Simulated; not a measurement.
# Nudged elastic band, with input and output: C$_{2}$H$_{10}$BSi (part 1 of 2)

System: C$_{2}$H$_{10}$BSi, multiplicity 2.
Method: UKS PBE/def2-SVP.

It belongs to a series of runs on one base structure; here: band between the two ends. Figures and captions count atoms from 1; the log counts them from 0 in places.

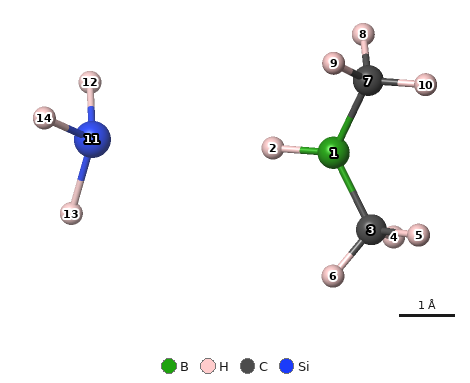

*The starting structure (ball-and-stick view, seen at a tilt; atoms are numbered from 1 in the order of the input).*

Bond lengths as drawn: B–C 1.57 Å, B–H 1.23 Å, C–H 1.11 to 1.12 Å and H–Si 1.50 to 1.51 Å.

**Input**
```yaml
crystal:
  periodic: [false, false, false]
  atoms:
    - { symbol: B, position_ang: [0.022472, -0.054197, -0.436222] }
    - { symbol: H, position_ang: [0.029891, -0.223118, 0.781252] }
    - { symbol: C, position_ang: [1.401949, 0.071578, -1.166962] }
    - { symbol: H, position_ang: [1.773923, -0.981163, -1.244917] }
    - { symbol: H, position_ang: [1.363577, 0.472166, -2.200143] }
    - { symbol: H, position_ang: [2.17964, 0.600782, -0.579034] }
    - { symbol: C, position_ang: [-1.374029, -0.016013, -1.148567] }
    - { symbol: H, position_ang: [-2.034825, -0.841521, -0.805047] }
    - { symbol: H, position_ang: [-1.890454, 0.908303, -0.794803] }
    - { symbol: H, position_ang: [-1.354889, 0.009597, -2.25647] }
    - { symbol: Si, position_ang: [-0.027767, 0.024854, 4.16372] }
    - { symbol: H, position_ang: [-0.799971, -1.197253, 4.582206] }
    - { symbol: H, position_ang: [1.401103, -0.053892, 4.62994] }
    - { symbol: H, position_ang: [-0.690618, 1.279777, 4.665747] }
magnetization:
  spin_polarized: true
  initial_magnetization: 1
basis:
  gaussian: { orbitals: def2-SVP }
hamiltonian:
  xc: pbe
neb:
  order_check: false
  images: 9
  f_tol: 0.05
  max_iterations: 60
  final_atoms:
    - { symbol: B, position_ang: [-0.01777174, 0.3551341, -0.70498602] }
    - { symbol: H, position_ang: [-0.01116383, 0.06879462, 2.46381137] }
    - { symbol: C, position_ang: [1.40842319, 0.04998998, -1.24013654] }
    - { symbol: H, position_ang: [1.66491622, -0.96312517, -0.84348792] }
    - { symbol: H, position_ang: [1.49376174, -0.00449017, -2.35122316] }
    - { symbol: H, position_ang: [2.19436239, 0.72567379, -0.84312713] }
    - { symbol: C, position_ang: [-1.42149978, 0.1133419, -1.32317045] }
    - { symbol: H, position_ang: [-1.72953014, -0.89721579, -0.95764879] }
    - { symbol: H, position_ang: [-2.20765094, 0.80731037, -0.96106745] }
    - { symbol: H, position_ang: [-1.44465233, 0.07430827, -2.43693084] }
    - { symbol: Si, position_ang: [0.01198724, -0.05195008, 3.96486625] }
    - { symbol: H, position_ang: [-0.7518272, -1.27569182, 4.39219377] }
    - { symbol: H, position_ang: [1.43294891, -0.16391334, 4.44498231] }
    - { symbol: H, position_ang: [-0.62230173, 1.16173334, 4.58662459] }
  initial_path:
    images:
      - { positions_ang: [[0.022472, -0.054197, -0.436222], [0.029891, -0.223118, 0.781252], [1.401949, 0.071578, -1.166962], [1.773923, -0.981163, -1.244917], [1.363577, 0.472166, -2.200143], [2.17964, 0.600782, -0.579034], [-1.374029, -0.016013, -1.148567], [-2.034825, -0.841521, -0.805047], [-1.890454, 0.908303, -0.794803], [-1.354889, 0.009597, -2.25647], [-0.027767, 0.024854, 4.16372], [-0.799971, -1.197253, 4.582206], [1.401103, -0.053892, 4.62994], [-0.690618, 1.279777, 4.665747]] }
      - { positions_ang: [[0.01799441, -0.04322798, -0.34897753], [0.0238883, -0.17868382, 0.91300149], [1.39871894, 0.05746305, -1.0935298], [1.76214284, -0.99395716, -1.19015616], [1.3407883, 0.4797604, -2.11544582], [2.17481598, 0.58825606, -0.50468623], [-1.37630342, -0.01239731, -1.07889305], [-2.01705809, -0.85891142, -0.75845928], [-1.91022476, 0.90297403, -0.73462426], [-1.32061625, 0.01847679, -2.18325829], [-0.02228858, 0.01930383, 3.97097568], [-0.78887449, -1.19005259, 4.40296655], [1.39572844, -0.05688633, 4.44145655], [-0.67870964, 1.26778245, 4.47033015]] }
      - { positions_ang: [[0.01351682, -0.03225895, -0.26173305], [0.01788561, -0.13424965, 1.04475099], [1.39548887, 0.0433481, -1.02009759], [1.75036269, -1.00675132, -1.13539531], [1.31799961, 0.4873548, -2.03074864], [2.16999196, 0.57573012, -0.43033846], [-1.37857783, -0.00878161, -1.00921911], [-1.99929117, -0.87630183, -0.71187155], [-1.92999551, 0.89764505, -0.67444551], [-1.2863435, 0.02735658, -2.11004659], [-0.01681016, 0.01375366, 3.77823135], [-0.77777799, -1.18285219, 4.22372709], [1.39035388, -0.05988067, 4.2529731], [-0.66680127, 1.25578791, 4.27491329]] }
      - { positions_ang: [[0.00903923, -0.02128993, -0.17448858], [0.01188291, -0.08981547, 1.17650048], [1.39225881, 0.02923315, -0.94666539], [1.73858253, -1.01954549, -1.08063447], [1.29521091, 0.4949492, -1.94605146], [2.16516794, 0.56320418, -0.3559907], [-1.38085225, -0.00516592, -0.93954516], [-1.98152426, -0.89369225, -0.66528383], [-1.94976627, 0.89231608, -0.61426677], [-1.25207076, 0.03623637, -2.03683488], [-0.01133174, 0.00820349, 3.58548703], [-0.76668148, -1.17565178, 4.04448764], [1.38497932, -0.062875, 4.06448965], [-0.65489291, 1.24379336, 4.07949644]] }
      - { positions_ang: [[0.00456165, -0.0103209, -0.0872441], [0.00588022, -0.04538129, 1.30824998], [1.38902875, 0.01511821, -0.87323319], [1.72680238, -1.03233965, -1.02587363], [1.27242221, 0.5025436, -1.86135428], [2.16034393, 0.55067824, -0.28164293], [-1.38312667, -0.00155023, -0.86987122], [-1.96375734, -0.91108266, -0.61869611], [-1.96953703, 0.8869871, -0.55408803], [-1.21779801, 0.04511616, -1.96362318], [-0.00585333, 0.00265332, 3.3927427], [-0.75558498, -1.16845138, 3.86524818], [1.37960476, -0.06586934, 3.87600621], [-0.64298454, 1.23179882, 3.88407959]] }
      - { positions_ang: [[8.406e-05, 0.00064812, 3.7e-07], [-0.00012248, -0.00094712, 1.43999947], [1.38579868, 0.00100326, -0.79980098], [1.71502222, -1.04513381, -0.97111278], [1.24963352, 0.510138, -1.7766571], [2.15551991, 0.5381523, -0.20729516], [-1.38540109, 0.00206546, -0.80019727], [-1.94599043, -0.92847308, -0.57210839], [-1.98930779, 0.88165813, -0.49390928], [-1.18352526, 0.05399595, -1.89041147], [-0.00037491, -0.00289685, 3.19999838], [-0.74448847, -1.16125097, 3.68600873], [1.3742302, -0.06886367, 3.68752276], [-0.63107618, 1.21980427, 3.68866273]] }
      - { positions_ang: [[-0.0034871, 0.07154532, -0.14099691], [-0.00233075, 0.01300123, 1.64476185], [1.39032358, 0.0108006, -0.8878681], [1.70500102, -1.02873208, -0.94558781], [1.29845916, 0.40721236, -1.89157031], [2.1632884, 0.5756566, -0.33446155], [-1.39262082, 0.02432075, -0.90479191], [-1.90269837, -0.92222162, -0.64921647], [-2.03297642, 0.86678858, -0.58734092], [-1.23575067, 0.05805842, -1.99971534], [0.00209752, -0.01270749, 3.35297195], [-0.74595622, -1.18413914, 3.82724574], [1.38597395, -0.0878736, 3.83901467], [-0.62932129, 1.20819009, 3.8682551]] }
      - { positions_ang: [[-0.00705826, 0.14244251, -0.28199418], [-0.00453902, 0.02694958, 1.84952423], [1.39484848, 0.02059795, -0.97593521], [1.69497982, -1.01233035, -0.92006284], [1.34728481, 0.30428673, -2.00648353], [2.1710569, 0.6131609, -0.46162795], [-1.39984056, 0.04657604, -1.00938654], [-1.85940631, -0.91597016, -0.72632455], [-2.07664505, 0.85191903, -0.68077255], [-1.28797609, 0.06212088, -2.10901922], [0.00456995, -0.02251814, 3.50594553], [-0.74742396, -1.20702731, 3.96848275], [1.39771769, -0.10688354, 3.99050658], [-0.6275664, 1.1965759, 4.04784748]] }
      - { positions_ang: [[-0.01062942, 0.21333971, -0.42299146], [-0.00674729, 0.04089792, 2.05428661], [1.39937338, 0.03039529, -1.06400232], [1.68495862, -0.99592863, -0.89453786], [1.39611045, 0.2013611, -2.12139674], [2.17882539, 0.65066519, -0.58879434], [-1.4070603, 0.06883132, -1.11398118], [-1.81611426, -0.9097187, -0.80343263], [-2.12031368, 0.83704947, -0.77420418], [-1.3402015, 0.06618335, -2.21832309], [0.00704238, -0.03232879, 3.6589191], [-0.74889171, -1.22991548, 4.10971975], [1.40946143, -0.12589347, 4.14199849], [-0.62581151, 1.18496171, 4.22743985]] }
      - { positions_ang: [[-0.01420058, 0.28423691, -0.56398874], [-0.00895556, 0.05484627, 2.25904899], [1.40389829, 0.04019264, -1.15206943], [1.67493742, -0.9795269, -0.86901289], [1.4449361, 0.09843546, -2.23630995], [2.18659389, 0.68816949, -0.71596074], [-1.41428004, 0.09108661, -1.21857582], [-1.7728222, -0.90346725, -0.88054071], [-2.16398231, 0.82217992, -0.86763582], [-1.39242692, 0.07024581, -2.32762697], [0.00951481, -0.04213944, 3.81189268], [-0.75035945, -1.25280365, 4.25095676], [1.42120517, -0.1449034, 4.2934904], [-0.62405662, 1.17334753, 4.40703222]] }
      - { positions_ang: [[-0.01777174, 0.3551341, -0.70498602], [-0.01116383, 0.06879462, 2.46381137], [1.40842319, 0.04998998, -1.24013654], [1.66491622, -0.96312517, -0.84348792], [1.49376174, -0.00449017, -2.35122316], [2.19436239, 0.72567379, -0.84312713], [-1.42149978, 0.1133419, -1.32317045], [-1.72953014, -0.89721579, -0.95764879], [-2.20765094, 0.80731037, -0.96106745], [-1.44465233, 0.07430827, -2.43693084], [0.01198724, -0.05195008, 3.96486625], [-0.7518272, -1.27569182, 4.39219377], [1.43294891, -0.16391334, 4.44498231], [-0.62230173, 1.16173334, 4.58662459]] }
```

Command:
```bash
dft run input.yaml --threads 4 --pin off --max-ram 5120MiB --backend cpu --events-out ev --progress --plain --runs-dir out
```

**Output**
```
Engine: dft, aarch64-unknown-linux-gnu
Functional definition: PBE
  parameter kappa = 0.804
  parameter beta = 0.06672455060314922
  exchange = pbe_x(kappa = kappa, mu = beta*pi^2/3)
  correlation = pbe_c(beta = beta)
1246 factors; their error is unknown
mean field evaluation 1: about -10763.6306 eV, gradient 4.8e1 eV
mean field evaluation 2: about -10733.2623 eV, gradient 7.4e1 eV
mean field evaluation 4: about -10775.3335 eV, gradient 7.0e0 eV
mean field evaluation 8: about -10775.6566 eV, gradient 1.0e-1 eV
mean field evaluation 16: about -10775.5969 eV, gradient 1.1e-3 eV
mean field -10775.59694015 eV, -395.9958835884 hartree, gradient 3.0e-5 eV, S^2 0.752299; 0 other end points of the search recorded, 0 dependent functions left out
the calculation of the forces begins
reference -10775.59698543 eV, -395.9958852527 hartree; 21, 20 occupied and 89, 90 virtual orbitals, 1246 factors
1246 factors; their error is unknown
mean field evaluation 32: about -10775.0624 eV, gradient 1.1e-3 eV
mean field -10775.06240476 eV, -395.9762397755 hartree, gradient 2.0e-5 eV, S^2 0.751839; 0 other end points of the search recorded, 0 dependent functions left out
[... from here on the field's lines of each further geometry are left out, up to the last ...]
NEB iter   1: max|band force component| = 1.622e0 eV/Å  barrier→ = 0.7786 eV  barrier← = 0.2441 eV  Δτ_max = 0.1960 Å  (396 SCF iters)
NEB iter   2: max|band force component| = 8.889e-1 eV/Å  barrier→ = 0.7185 eV  barrier← = 0.1840 eV  Δτ_max = 0.1989 Å  (271 SCF iters)
NEB iter   3: max|band force component| = 9.710e-1 eV/Å  barrier→ = 0.6190 eV  barrier← = 0.0844 eV  Δτ_max = 0.0993 Å  (271 SCF iters)
NEB iter   4: max|band force component| = 2.847e-1 eV/Å  barrier→ = 0.5767 eV  barrier← = 0.0421 eV  CI = image 6  Δτ_max = 0.1999 Å  (263 SCF iters)
NEB iter   5: max|band force component| = 5.783e-1 eV/Å  barrier→ = 0.5605 eV  barrier← = 0.0259 eV  CI = image 6  Δτ_max = 0.1006 Å  (263 SCF iters)
NEB iter   6: max|band force component| = 4.856e-1 eV/Å  barrier→ = 0.5558 eV  barrier← = 0.0213 eV  CI = image 6  Δτ_max = 0.1003 Å  (262 SCF iters)
NEB iter   7: max|band force component| = 3.544e-1 eV/Å  barrier→ = 0.5492 eV  barrier← = 0.0146 eV  CI = image 6  Δτ_max = 0.0999 Å  (261 SCF iters)
NEB iter   8: max|band force component| = 1.546e-1 eV/Å  barrier→ = 0.5432 eV  barrier← = 0.0087 eV  CI = image 6  Δτ_max = 0.1995 Å  (261 SCF iters)
NEB iter   9: max|band force component| = 1.485e-1 eV/Å  barrier→ = 0.5399 eV  barrier← = 0.0054 eV  CI = image 6  Δτ_max = 0.1509 Å  (259 SCF iters)
NEB iter  10: max|band force component| = 1.494e-1 eV/Å  barrier→ = 0.5387 eV  barrier← = 0.0041 eV  CI = image 6  Δτ_max = 0.0757 Å  (260 SCF iters)
NEB iter  11: max|band force component| = 1.068e-1 eV/Å  barrier→ = 0.5377 eV  barrier← = 0.0032 eV  CI = image 6  Δτ_max = 0.0763 Å  (261 SCF iters)
NEB iter  12: max|band force component| = 2.712e-1 eV/Å  barrier→ = 0.5379 eV  barrier← = 0.0034 eV  CI = image 6  Δτ_max = 0.0379 Å  (258 SCF iters)
NEB iter  13: max|band force component| = 2.296e-1 eV/Å  barrier→ = 0.5374 eV  barrier← = 0.0028 eV  CI = image 6  Δτ_max = 0.0379 Å  (259 SCF iters)
NEB iter  14: max|band force component| = 1.999e-1 eV/Å  barrier→ = 0.5366 eV  barrier← = 0.0021 eV  CI = image 6  Δτ_max = 0.0379 Å  (264 SCF iters)
NEB iter  15: max|band force component| = 1.135e-1 eV/Å  barrier→ = 0.5364 eV  barrier← = 0.0019 eV  CI = image 6  Δτ_max = 0.0378 Å  (260 SCF iters)
NEB iter  16: max|band force component| = 1.060e-1 eV/Å  barrier→ = 0.5360 eV  barrier← = 0.0014 eV  CI = image 6  Δτ_max = 0.0379 Å  (256 SCF iters)
NEB iter  17: max|band force component| = 5.096e-2 eV/Å  barrier→ = 0.5355 eV  barrier← = 0.0009 eV  CI = image 6  Δτ_max = 0.0753 Å  (254 SCF iters)
NEB iter  18: max|band force component| = 3.325e-2 eV/Å  barrier→ = 0.5349 eV  barrier← = 0.0003 eV  CI = image 6  Δτ_max = 0.0596 Å  (253 SCF iters)
NEB iter  19: max|band force component| = 2.040e-1 eV/Å  barrier→ = 0.5345 eV  barrier← = -0.0000 eV  CI = image 6  Δτ_max = 0.0715 Å  (29 SCF iters)
NEB iter  20: max|band force component| = 5.004e-2 eV/Å  barrier→ = 0.5343 eV  barrier← = -0.0003 eV  CI = image 6  Δτ_max = 0.0564 Å  (251 SCF iters)
NEB iter  21: max|band force component| = 5.991e-2 eV/Å  barrier→ = 0.5341 eV  barrier← = -0.0004 eV  CI = image 6  Δτ_max = 0.0282 Å  (245 SCF iters)
NEB iter  22: max|band force component| = 1.100e-1 eV/Å  barrier→ = 0.5340 eV  barrier← = -0.0005 eV  CI = image 6  Δτ_max = 0.0141 Å  (248 SCF iters)
the calculation of the forces begins
reference -10775.06387194 eV, -395.9762936931 hartree; 21, 20 occupied and 89, 90 virtual orbitals, 1246 factors
1246 factors; their error is unknown
mean field -10775.06296292 eV, -395.9762602874 hartree, gradient 1.9e-5 eV, S^2 0.751825; 1 other end points of the search recorded, 0 dependent functions left out
the calculation of the forces begins
reference -10775.06300726 eV, -395.9762619168 hartree; 21, 20 occupied and 89, 90 virtual orbitals, 1246 factors
NEB iter  23: max|band force component| = 3.771e-2 eV/Å  barrier→ = 0.5340 eV  barrier← = -0.0006 eV  CI = image 6  Δτ_max = 0.0000 Å  (501 SCF iters)
```

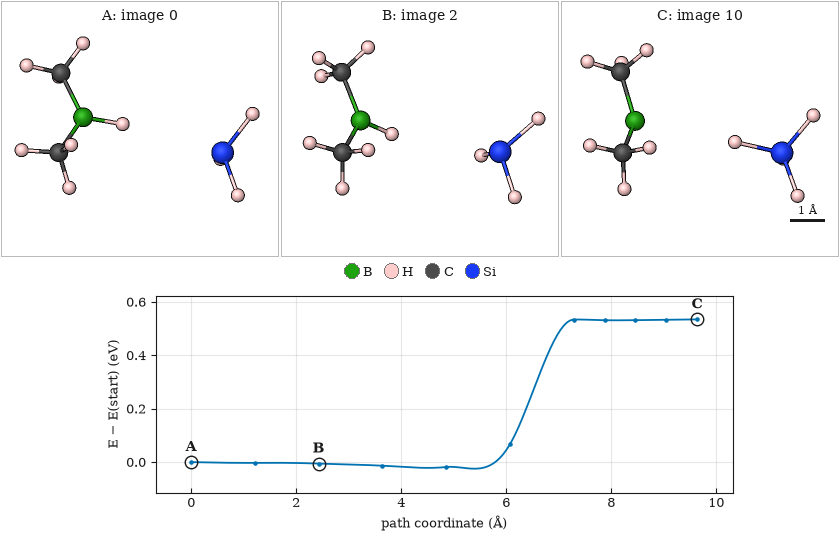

*Images of the last band (counted from 0; ball-and-stick, seen at a tilt) above the energy along the path; the line is a cubic interpolation that uses the forces.*

No image lies above both ends; the end is 0.535 eV above the start. The path is 9.64 Å long. The band converged in 23 iterations.

Run time: the PBE/def2-SVP path search behind this (14 atoms in its input) needed 5.2 min on 4 threads of Arm Neoverse V2, with a peak memory of 0.17 GiB. The host was shared, so the time is rough. The program was a development build.
